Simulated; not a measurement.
# The potential across a monolayer of Ta₂CS₂ MXene

A monolayer of Ta₂CS₂ MXene between vacuum on both sides (PBE, 12 × 12 k-points in the plane). The curve is the electrostatic potential energy of an electron, averaged over planes parallel to the surface; zero is the Fermi level.

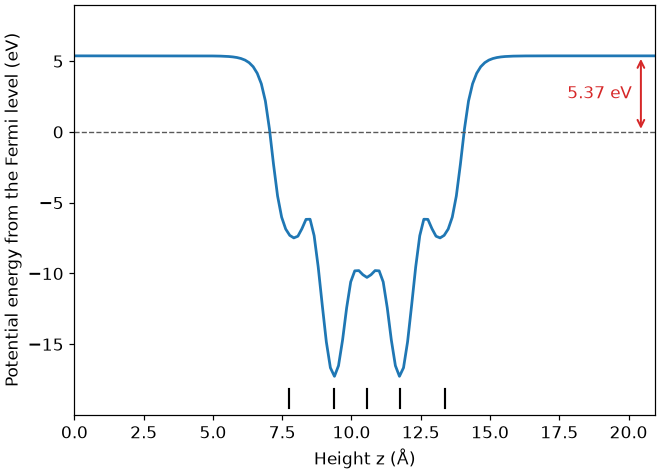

Away from the layers the potential is flat, and its height above the Fermi level is the work function: 5.37 eV on both faces. The ticks at the foot mark the five atomic layers, 5.6 Å from the first to the last. Near the atoms the curve depends on how their cores are smoothed; only its flat parts count here. Whether such a sheet can be made isn't tested here.

Values given without a source come from calculations.

Run time: 10 s on 4 threads of Arm Neoverse V2, shared host (cell relaxation, PBE, Ta2CS2, 5 atoms, k-mesh 12×12×1, cutoff 420 eV).
